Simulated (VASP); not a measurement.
# A VASP study of InP (rev-vdW-DF2): structure first, properties next, part 2 of 4

What structure and properties does rev-vdW-DF2 give InP, and how near are they to the measured ones? The start is a cell from a database of measured crystal structures.

VASP 6.6.1; rev-vdW-DF2; plane waves and PAW (In_d, P).

So far, gap on the k-mesh (eV): step 2 (relaxing cell and atoms (rev-vdW-DF2)) 0.406; step 3 (second relaxation) 0.406. The relaxed cell has a = 5.926 Å (conventional setting).

The database entry behind the starting cell differs from later determinations by our own check (0.1 to 0.3 % short, probably kX units), so it need not match the best structure at ambient conditions.

**4. Density, ELF and potential (rev-vdW-DF2)**

A single point on the relaxed cell gives a clean self-consistent state, with density, ELF and potential written out.

INCAR reads:

```
SYSTEM = InP
PREC = Accurate
ENCUT = 400
EDIFF = 1E-06
NELM = 100
ISMEAR = 0
SIGMA = 0.05
LREAL = .FALSE.
ALGO = Normal
GGA = MK
AGGAC = 0
LUSE_VDW = .TRUE.
PARAM1 = 0.1234
PARAM2 = 0.711357
ZAB_VDW = -1.8867
LASPH = .TRUE.
NBANDS = 15
LORBIT = 11
LWAVE = .FALSE.
LCHARG = .TRUE.
ISIF = 2
LELF = .TRUE.
LVHAR = .TRUE.
```

POSCAR reads:

```
InP
1.0
    0.0000000000      2.9631184801      2.9631184801
    2.9631184801      0.0000000000      2.9631184801
    2.9631184801      2.9631184801      0.0000000000
In P
1 1
Direct
    0.0000000000      0.0000000000      0.0000000000
    0.2500000000      0.2500000000      0.2500000000
```

KPOINTS reads:

```
Automatic mesh
0
Gamma
7 7 7
0 0 0
```

PAW data sets: In_d and P (PBE family, release 64).

On the command line:

```
> mpirun -np 2 vasp_std
```

Output:

```text
[banner, memory and clock lines left out]
running    2 mpi-ranks, on    1 nodes
 distrk:  each k-point on    2 cores,    1 groups
 distr:  one band on    1 cores,    2 groups

 POSCAR found type information on POSCAR InP
 POSCAR found :  2 types and       2 ions
 [... a notice as in an earlier step ...]

 [... a notice as in an earlier step ...]

 LDA part: xc-table for (Slater+PW92), standard interpolation
|                                                                             |
|           W    W    AA    RRRRR   N    N  II  N    N   GGGG   !!!           |
|           W    W   A  A   R    R  NN   N  II  NN   N  G    G  !!!           |
|           W    W  A    A  R    R  N N  N  II  N N  N  G       !!!           |
|           W WW W  AAAAAA  RRRRR   N  N N  II  N  N N  G  GGG   !            |
|           WW  WW  A    A  R   R   N   NN  II  N   NN  G    G                |
|           W    W  A    A  R    R  N    N  II  N    N   GGGG   !!!           |
|                                                                             |
|     The number of bands has been changed from the values supplied in        |
|     The orbitals not found in the WAVECAR file will be initialized with     |
|     random numbers, which is usually adequate. For correlated               |
|     calculations, however, you should redo the groundstate calculation.     |
|     I found NBANDS = 15. Now, NBANDS = 16.                                  |
|                                                                             |

 POSCAR, INCAR and KPOINTS ok, starting setup
 FFT: planning ... GRIDC
 FFT: planning ... GRID_SOFT
 FFT: planning ... GRID
 WAVECAR not read
 entering main loop
       N       E                     dE             d eps       ncg     rms          rms(c)
DAV:   1     0.104224735995E+03    0.10422E+03   -0.71924E+03   640   0.103E+03
DAV:   2     0.181294920402E+01   -0.10241E+03   -0.98030E+02   736   0.262E+02
DAV:   3    -0.463540128210E+01   -0.64484E+01   -0.64230E+01   864   0.686E+01
DAV:   4    -0.481114774923E+01   -0.17575E+00   -0.17572E+00   800   0.122E+01
DAV:   5    -0.481858103679E+01   -0.74333E-02   -0.74332E-02   944   0.204E+00    0.485E+00
DAV:   6    -0.443776444691E+01    0.38082E+00   -0.63198E-01  1000   0.125E+01    0.287E+00
DAV:   7    -0.441332454110E+01    0.24440E-01   -0.13964E-01   920   0.283E+00    0.113E+00
DAV:   8    -0.441211592012E+01    0.12086E-02   -0.12265E-02   768   0.130E+00    0.275E-01
DAV:   9    -0.441230524974E+01   -0.18933E-03   -0.10720E-03   776   0.401E-01    0.153E-01
DAV:  10    -0.441235210822E+01   -0.46858E-04   -0.16002E-04   984   0.141E-01    0.953E-02
DAV:  11    -0.441237275335E+01   -0.20645E-04   -0.39534E-05   728   0.673E-02    0.431E-02
DAV:  12    -0.441237217864E+01    0.57471E-06   -0.63394E-06   736   0.257E-02
   1 F= -.44123722E+01 E0= -.44123722E+01  d E =-.197129E-10
```

It took 20 s on 2 MPI ranks of AMD EPYC 7R43, shared host; peak memory 0.43 GiB.

From OUTCAR (step 4):

```text
The static configuration has the point symmetry T_d .

 Found     20 irreducible k-points:

   k-points           NKPTS =     20   k-points in BZ     NKDIM =     20   number of bands    NBANDS=     16

   NELECT =      18.0000    total number of electrons

 E-fermi :   4.9654

 k-point     1 :       0.0000    0.0000    0.0000
  band No.  band energies     occupation
    ...
      5      -9.2491      2.00000
      6      -6.5553      2.00000
      7       4.7573      2.00000
      8       4.7573      2.00000
      9       4.7573      2.00000
     10       5.1636      0.00000
     11       8.8022      0.00000
     12       8.8022      0.00000
     13       8.8022      0.00000
     14      13.0327      0.00000
    ...

 k-point     2 :       0.1429    0.0000    0.0000
  band No.  band energies     occupation
    ...
      5      -9.2489      2.00000
      6      -6.3353      2.00000
      7       2.9053      2.00000
      8       4.5334      2.00000
      9       4.5334      2.00000
     10       6.2751      0.00000
     11       8.9934      0.00000
     12       9.1351      0.00000
     13       9.1351      0.00000
     14      13.4400      0.00000
    ...

Total vdW correction in eV:      3.0366252

  Total        0.0070240      0.0070240      0.0070240      0.0000000      0.0000000      0.0000000
  in kB        0.2162809      0.2162809      0.2162809      0.0000000      0.0000000      0.0000000
  external PRESSURE =       0.2162809 kB  Pullay stress =       0.0000000 kB

 POSITION                                       TOTAL-FORCE (eV/Angst)
 -----------------------------------------------------------------------------------
      0.00000      0.00000      0.00000         0.000000      0.000000      0.000000
      1.48156      1.48156      1.48156        -0.000000     -0.000000     -0.000000
 -----------------------------------------------------------------------------------
    total drift:                                0.000000      0.000000      0.000000

  FREE ENERGIE OF THE ION-ELECTRON SYSTEM (eV)
  ---------------------------------------------------
  free  energy   TOTEN  =        -4.4123721786 eV

  energy  without entropy=       -4.4123721786  energy(sigma->0) =       -4.41237218

Total vdW correction in eV:      3.0365654

[... 9 parts as in an earlier step ...]

[... 4 further parts left out ...]
```

Numbers from this step:

- SCF cycles: 12
- bands: 16
- Fermi energy: 4.965 eV
- pressure: 0.02163 GPa

Valence electrons inside each PAW sphere by angular momentum. Sphere charges, by row:

| atom | s (e) | p (e) | d (e) | tot (e) |
| --- | --- | --- | --- | --- |
| In1 | 0.827 | 0.738 | 9.896 | 11.46 |
| P2 | 1.033 | 1.47 | 0 | 2.503 |

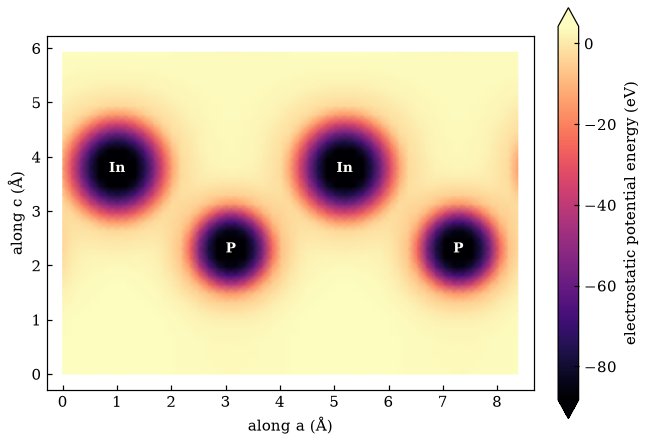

Electrostatic potential energy in the ac plane of a cell with a along [110], b along [-110] and c along [001] of the cube at fractional y = 0.000, with atoms of In and P within 0.2 Å of it. With pseudopotentials it is smooth inside the atoms' cores, unlike the true potential. The map starts off the cell's origin, so that atoms lie inside it.

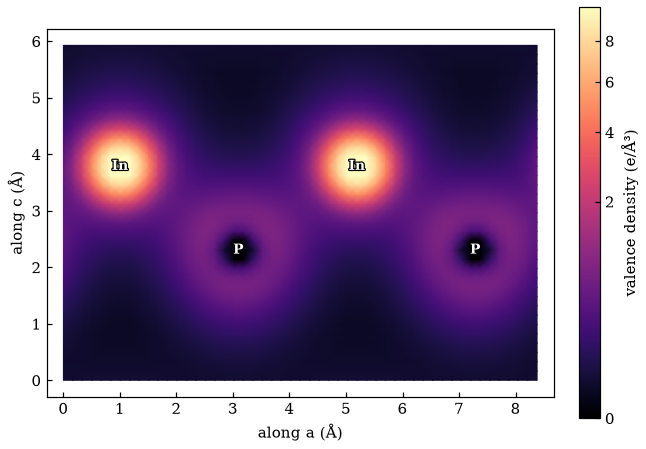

Valence density in the ac plane of a cell with a along [110], b along [-110] and c along [001] of the cube at fractional y = 0.000, with atoms of In and P within 0.2 Å of it. It is the smooth field of the valence electrons, not physical close to the nuclei. The map starts off the cell's origin, so that atoms lie inside it. The colour scale is stretched toward low values.

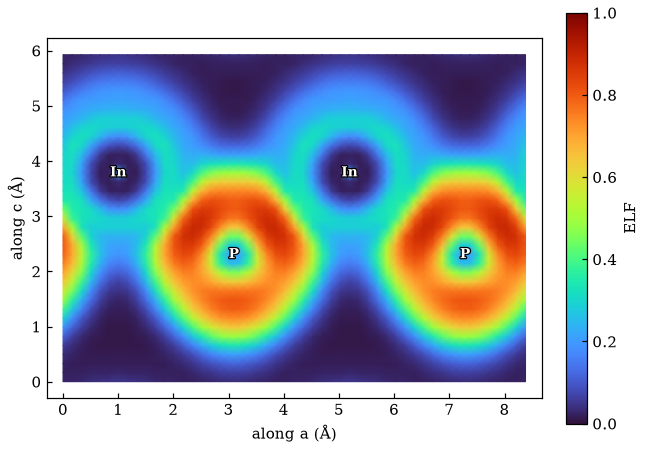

ELF in the ac plane of a cell with a along [110], b along [-110] and c along [001] of the cube at fractional y = 0.000, with atoms of In and P within 0.2 Å of it. It is the smooth field of the valence electrons, not physical close to the nuclei. The map starts off the cell's origin, so that atoms lie inside it.

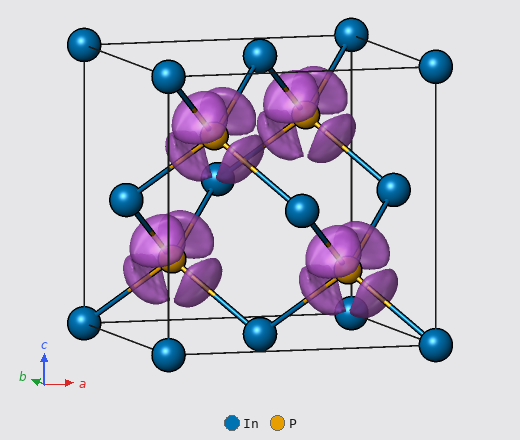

Surface of ELF = 0.81. Bonds to atoms that aren't drawn are left out.

In this run the pressure is 0.02 GPa, small enough to go on.

**5. Band structure (rev-vdW-DF2)**

The mesh alone shows little of the dispersion and can miss band extrema, so KPOINTS_OPT adds a path through the symmetry points after the self-consistent cycle.

Edit INCAR of step 4 so:

```diff
@@ -16,8 +16,6 @@
 LASPH = .TRUE.
-NBANDS = 15
+NBANDS = 21
 LORBIT = 11
 LWAVE = .FALSE.
-LCHARG = .TRUE.
-ISIF = 2
-LELF = .TRUE.
-LVHAR = .TRUE.
+LCHARG = .FALSE.
+KPAR = 2
```

POSCAR is that of step 4.

KPOINTS is that of step 4.

KPOINTS_OPT reads:

```
Line mode
16
Line-mode
Reciprocal
  0.00000000   0.00000000   0.00000000 GAMMA
  0.50000000   0.00000000   0.50000000 X

  0.50000000   0.00000000   0.50000000 X
  0.50000000   0.25000000   0.75000000 W

  0.50000000   0.25000000   0.75000000 W
  0.37500000   0.37500000   0.75000000 K

  0.37500000   0.37500000   0.75000000 K
  0.00000000   0.00000000   0.00000000 GAMMA

  0.00000000   0.00000000   0.00000000 GAMMA
  0.50000000   0.50000000   0.50000000 L

  0.50000000   0.50000000   0.50000000 L
  0.62500000   0.25000000   0.62500000 U

  0.62500000   0.25000000   0.62500000 U
  0.50000000   0.25000000   0.75000000 W

  0.50000000   0.25000000   0.75000000 W
  0.50000000   0.50000000   0.50000000 L

  0.50000000   0.50000000   0.50000000 L
  0.37500000   0.37500000   0.75000000 K

  0.62500000   0.25000000   0.62500000 U
  0.50000000   0.00000000   0.50000000 X
```

On the command line:

```
> mpirun -np 2 vasp_std
```

Output:

```text
[... set-up lines as in an earlier step ...]
 entering main loop
       N       E                     dE             d eps       ncg     rms          rms(c)
DAV:   1     0.124783214695E+03    0.12478E+03   -0.66355E+03   858   0.774E+02
DAV:   2     0.592877848774E+01   -0.11885E+03   -0.11108E+03   903   0.246E+02
DAV:   3    -0.451349499529E+01   -0.10442E+02   -0.10340E+02  1037   0.700E+01
DAV:   4    -0.480505829055E+01   -0.29156E+00   -0.29131E+00  1011   0.116E+01
DAV:   5    -0.481850633952E+01   -0.13448E-01   -0.13447E-01  1251   0.241E+00    0.487E+00
DAV:   6    -0.443884463747E+01    0.37966E+00   -0.42868E-01  1326   0.950E+00    0.279E+00
DAV:   7    -0.441325369218E+01    0.25591E-01   -0.97359E-02  1184   0.208E+00    0.113E+00
DAV:   8    -0.441212055150E+01    0.11331E-02   -0.11355E-02  1059   0.921E-01    0.232E-01
DAV:   9    -0.441230044433E+01   -0.17989E-03   -0.76784E-04  1012   0.242E-01    0.130E-01
DAV:  10    -0.441235103539E+01   -0.50591E-04   -0.12119E-04  1162   0.132E-01    0.682E-02
DAV:  11    -0.441237231389E+01   -0.21278E-04   -0.39199E-05   908   0.603E-02    0.317E-02
DAV:  12    -0.441237217564E+01    0.13825E-06   -0.31000E-06  1008   0.118E-02
   1 F= -.44123722E+01 E0= -.44123722E+01  d E =-.203421E-10
 Start KPOINTS_OPT (optional k-point list driver)
k-point batch [1-20\160]
       N       E                     dE             ncg
DAV:   1     0.828730212992E+03   -0.61261E+04      840
DAV:   2    -0.155864549719E+04   -0.23874E+04      885
DAV:   3    -0.176299146313E+04   -0.20435E+03     1029
DAV:   4    -0.176883820273E+04   -0.58467E+01     1015
DAV:   5    -0.176911441707E+04   -0.27621E+00     1223
DAV:   6    -0.176911833564E+04   -0.39186E-02     1051
DAV:   7    -0.176911847434E+04   -0.13870E-03     1262
DAV:   8    -0.176911847562E+04   -0.12754E-05      922
DAV:   9    -0.176911847569E+04   -0.70333E-07      686
[...]
k-point batch [141-160\160]
       N       E                     dE             ncg
DAV:   1     0.628621468870E+03   -0.10657E+05      850
DAV:   2    -0.169199391366E+04   -0.23206E+04      871
DAV:   3    -0.187760561892E+04   -0.18561E+03     1093
DAV:   4    -0.188256234440E+04   -0.49567E+01      997
DAV:   5    -0.188279847361E+04   -0.23613E+00     1225
DAV:   6    -0.188280124283E+04   -0.27692E-02     1055
DAV:   7    -0.188280135362E+04   -0.11079E-03     1200
DAV:   8    -0.188280135456E+04   -0.93432E-06      879
```

The job ended after 68 s (2 MPI ranks; peak memory 0.59 GiB; 2.2 min of CPU time).

Parts of OUTCAR (step 5):

```text
   k-points           NKPTS =     20   k-points in BZ     NKDIM =     20   number of bands    NBANDS=     21

   NELECT =      18.0000    total number of electrons

 E-fermi :   4.9661

 k-point     1 :       0.0000    0.0000    0.0000
  band No.  band energies     occupation
    ...
      5      -9.2492      2.00000
      6      -6.5552      2.00000
      7       4.7574      2.00000
      8       4.7574      2.00000
      9       4.7574      2.00000
     10       5.1637      0.00000
     11       8.8022      0.00000
     12       8.8022      0.00000
     13       8.8022      0.00000
     14      13.0327      0.00000
    ...

Total vdW correction in eV:      3.0366102

  Total        0.0083541      0.0083541      0.0083541      0.0000000      0.0000000      0.0000000
  in kB        0.2572382      0.2572382      0.2572382      0.0000000      0.0000000      0.0000000
  external PRESSURE =       0.2572382 kB  Pullay stress =       0.0000000 kB

  FREE ENERGIE OF THE ION-ELECTRON SYSTEM (eV)
  ---------------------------------------------------
  free  energy   TOTEN  =        -4.4123721756 eV

  energy  without entropy=       -4.4123721756  energy(sigma->0) =       -4.41237218

Total vdW correction in eV:      3.0365825

[... 9 parts as in an earlier step ...]

[... 8 further parts left out ...]
```

Spin-orbit coupling is off here; with elements this heavy it splits and shifts levels by tenths of an eV or more.

Numbers from this step:

```
bands                             : 21
Fermi energy                      : 4.966 eV
pressure                          : 0.02572 GPa
least gap on mesh and path        : 0.4061 eV
least direct gap on mesh and path : 0.4063 eV
```

Electronic bands along the path, in eV, zero at the valence-band top; v1 is the highest filled band, c1 the lowest empty one:

| point | v4 | v3 | v2 | v1 | c1 | c2 | c3 | c4 |
| --- | --- | --- | --- | --- | --- | --- | --- | --- |
| Γ | -11.31 | 0.00 | 0.00 | 0.00 | 0.41 | 4.04 | 4.04 | 4.04 |
| X | -9.07 | -5.66 | -2.22 | -2.22 | 1.73 | 2.20 | 8.89 | 9.29 |
| W | -9.00 | -5.52 | -2.84 | -2.79 | 4.19 | 4.23 | 5.41 | 6.15 |
| K | -9.08 | -5.52 | -3.17 | -1.86 | 2.30 | 4.26 | 7.38 | 7.38 |
| Γ | -11.31 | 0.00 | 0.00 | 0.00 | 0.41 | 4.04 | 4.04 | 4.04 |
| L | -9.69 | -5.60 | -0.93 | -0.93 | 1.33 | 4.76 | 4.76 | 6.91 |
| U | -9.08 | -5.52 | -3.17 | -1.86 | 2.30 | 4.26 | 7.38 | 7.38 |
| W | -9.00 | -5.52 | -2.84 | -2.79 | 4.19 | 4.23 | 5.41 | 6.15 |
| L | -9.69 | -5.60 | -0.93 | -0.93 | 1.33 | 4.76 | 4.76 | 6.91 |
| K | -9.08 | -5.52 | -3.17 | -1.86 | 2.30 | 4.26 | 7.38 | 7.38 |
| jump to U | -9.08 | -5.52 | -3.17 | -1.86 | 2.30 | 4.26 | 7.38 | 7.38 |
| X | -9.07 | -5.66 | -2.22 | -2.22 | 1.73 | 2.20 | 8.89 | 9.29 |

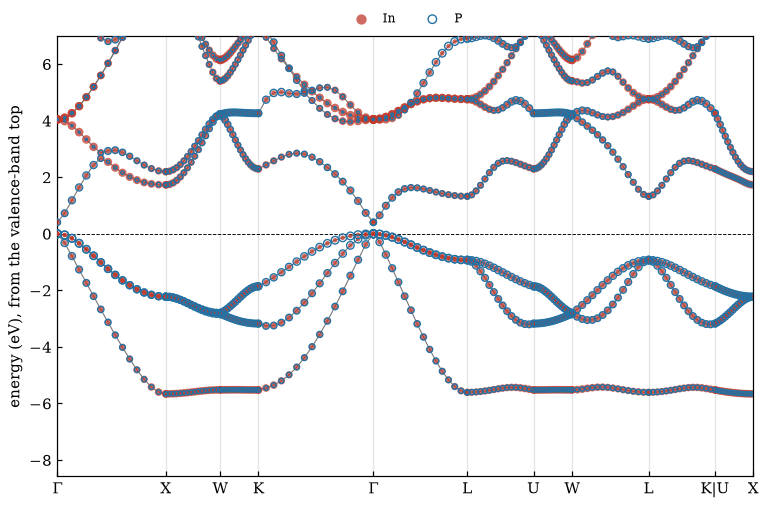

Electronic bands along the path; dots are coloured as in the legend, and their area grows with the weight.

The path finds the gap of the mesh within 0.02 eV, so the mesh comes close to both band edges.

**6. Density of states (rev-vdW-DF2)**

A density of states needs more k-points than a total energy; ISMEAR = -5 takes tetrahedra, and LORBIT projects the states on the PAW spheres. The mesh is finer than in the run before.

Edit INCAR of step 5 so:

```diff
@@ -5,3 +5,3 @@
 NELM = 100
-ISMEAR = 0
+ISMEAR = -5
 SIGMA = 0.05
@@ -21 +21,2 @@
 KPAR = 2
+NEDOS = 2001
```

POSCAR is that of step 5.

KPOINTS reads:

```
Automatic mesh
0
Gamma
10 10 10
0 0 0
```

On the command line:

```
> mpirun -np 2 vasp_std
```

Output:

```text
[... set-up lines as in an earlier step ...]
 entering main loop
       N       E                     dE             d eps       ncg     rms          rms(c)
DAV:   1     0.122749626228E+03    0.12275E+03   -0.66523E+03  2026   0.794E+02
DAV:   2     0.553959782899E+01   -0.11721E+03   -0.10964E+03  2096   0.246E+02
DAV:   3    -0.451447781165E+01   -0.10054E+02   -0.99489E+01  2388   0.682E+01
DAV:   4    -0.480870134193E+01   -0.29422E+00   -0.29392E+00  2425   0.114E+01
DAV:   5    -0.482125549264E+01   -0.12554E-01   -0.12553E-01  2825   0.229E+00    0.486E+00
DAV:   6    -0.444374597110E+01    0.37751E+00   -0.43406E-01  3156   0.947E+00    0.278E+00
DAV:   7    -0.441852990416E+01    0.25216E-01   -0.96676E-02  2832   0.206E+00    0.114E+00
DAV:   8    -0.441737105042E+01    0.11589E-02   -0.11173E-02  2539   0.915E-01    0.224E-01
DAV:   9    -0.441754615984E+01   -0.17511E-03   -0.75271E-04  2453   0.245E-01    0.126E-01
DAV:  10    -0.441759514958E+01   -0.48990E-04   -0.11346E-04  2809   0.127E-01    0.657E-02
DAV:  11    -0.441761691796E+01   -0.21768E-04   -0.37114E-05  2129   0.561E-02    0.286E-02
DAV:  12    -0.441761675583E+01    0.16213E-06   -0.28492E-06  2374   0.109E-02
   1 F= -.44176168E+01 E0= -.44176168E+01  d E =0.000000E+00
```

Run time: 38 s. Hardware: 2 MPI ranks; peak memory 0.6 GiB.

From OUTCAR (step 6):

```text
   k-points           NKPTS =     47   k-points in BZ     NKDIM =     47   number of bands    NBANDS=     21

   NELECT =      18.0000    total number of electrons

 E-fermi :   4.7687

 k-point     1 :       0.0000    0.0000    0.0000
  band No.  band energies     occupation
    ...
      5      -9.2480      2.00000
      6      -6.5581      2.00000
      7       4.7541      2.00000
      8       4.7541      2.00000
      9       4.7541      2.00000
     10       5.1618      0.00000
     11       8.8014      0.00000
     12       8.8014      0.00000
     13       8.8014      0.00000
     14      13.0321      0.00000
    ...

Total vdW correction in eV:      3.0358625

  Total        0.0136614      0.0136614      0.0136614      0.0000000      0.0000000     -0.0000000
  in kB        0.4206580      0.4206580      0.4206580      0.0000000      0.0000000     -0.0000000
  external PRESSURE =       0.4206580 kB  Pullay stress =       0.0000000 kB

 POSITION                                       TOTAL-FORCE (eV/Angst)
 -----------------------------------------------------------------------------------
      0.00000      0.00000      0.00000         0.000000     -0.000000      0.000000
      1.48156      1.48156      1.48156        -0.000000      0.000000     -0.000000
 -----------------------------------------------------------------------------------
    total drift:                                0.000000      0.000000      0.000000

  FREE ENERGIE OF THE ION-ELECTRON SYSTEM (eV)
  ---------------------------------------------------
  free  energy   TOTEN  =        -4.4176167558 eV

  energy  without entropy=       -4.4176167558  energy(sigma->0) =       -4.41761676

Total vdW correction in eV:      3.0358343

[... 6 parts as in an earlier step ...]

[... 10 further parts left out ...]
```

Numbers from this step:

```
irreducible k-points           : 47
free energy (TOTEN)            : -4.418 eV
Fermi energy                   : 4.769 eV
pressure                       : 0.04207 GPa
gap on the k-mesh              : 0.4077 eV
least direct gap on the k-mesh : 0.4077 eV
```

The density of states has structure finer than the step of the table below, so its rows give means over 1 eV, whole bins alone (the curve runs from -12.0 to 8.30 eV). Peaks (eV: height): total -5.4: 3.69, 2.7: 2.48, 4.4: 2.72, 5.5: 2.23; P p -5.4: 0.505, -2.9: 0.414, -1.0: 0.557, 4.4: 0.318; In p -2.9: 0.27, -2.1: 0.320, 4.4: 0.389, 5.5: 0.414; In s -5.4: 1.35, 2.7: 0.369; P s -9.1: 1.01, 2.7: 0.133.

States under -12.0 eV and over 8.3 eV are left out. Density of states against energy, zero at the valence-band top; means over each step; values in states/eV/cell:

| energy (eV) | total | P p | In p | In s | P s |
| --- | --- | --- | --- | --- | --- |
| -11 | 0.234 | 8.2e-4 | 0.00253 | 0.0360 | 0.0868 |
| -10 | 0.965 | 0.00423 | 0.0289 | 0.0927 | 0.399 |
| -9 | 0.802 | 0.00167 | 0.0380 | 0.0282 | 0.373 |
| -8 | 0 | 0 | 0 | 0 | 0 |
| -7 | 0 | 0 | 0 | 0 | 0 |
| -6 | 0.133 | 0.0180 | 0.00196 | 0.0528 | 0.00186 |
| -5 | 1.31 | 0.182 | 0.0443 | 0.442 | 0.0543 |
| -4 | 0.326 | 0.0494 | 0.0165 | 0.0813 | 0.0309 |
| -3 | 0.959 | 0.217 | 0.135 | 0.0440 | 0.0207 |
| -2 | 1.77 | 0.484 | 0.270 | 0.0336 | 0.0153 |
| -1 | 1.36 | 0.445 | 0.185 | 0.0107 | 0.00529 |
| 0 | 0.146 | 0.0549 | 0.0141 | 4.8e-4 | 2.8e-4 |
| 1 | 0.0177 | 0.00232 | 7.3e-4 | 0.00391 | 0.00315 |
| 2 | 0.807 | 0.0869 | 0.0680 | 0.128 | 0.0699 |
| 3 | 1.48 | 0.191 | 0.122 | 0.208 | 0.0716 |
| 4 | 1.42 | 0.179 | 0.197 | 0.0811 | 0.0275 |
| 5 | 1.51 | 0.147 | 0.309 | 0.0218 | 0.0116 |
| 6 | 1.29 | 0.162 | 0.226 | 0.0172 | 0.0235 |
| 7 | 1.20 | 0.168 | 0.178 | 0.0131 | 0.0170 |

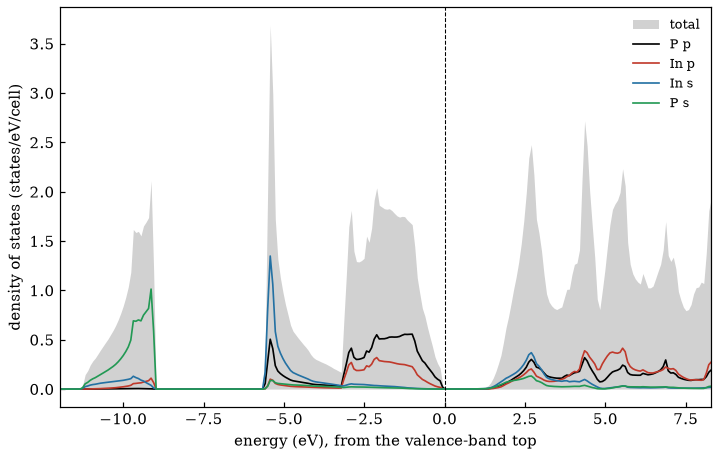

Density of states against energy.

The gap on this mesh is 0.41 eV. In the top eV of the valence band the largest shares in the PAW spheres are P p 35 % and In p 12 %; in the lowest eV of the conduction band, In s 23 %, P s 20 % and P p 13 %. The rest lies in smaller channels or between the spheres.

(Part 2 of 4 ends here.)

[Lines on the potential files, build, host, timing and source positions are cut from VASP's logs without a mark.]

[Logs are printed without paths, hosts, clocks, repeated set-up lines and the standing remarks that a program may print on its own settings, such as how far it seeks lower states.]

[Hosts, paths, dates, database ids (printed as entryN), source tags and the programs' standing remarks are cut or masked in the printed files.]

[A measured line is paired with the nearest computed mode of its activity, which favours agreement.]

[In band tables of VASP the shares of atoms and orbitals are scaled to a sum of 1 inside the atoms' spheres.]
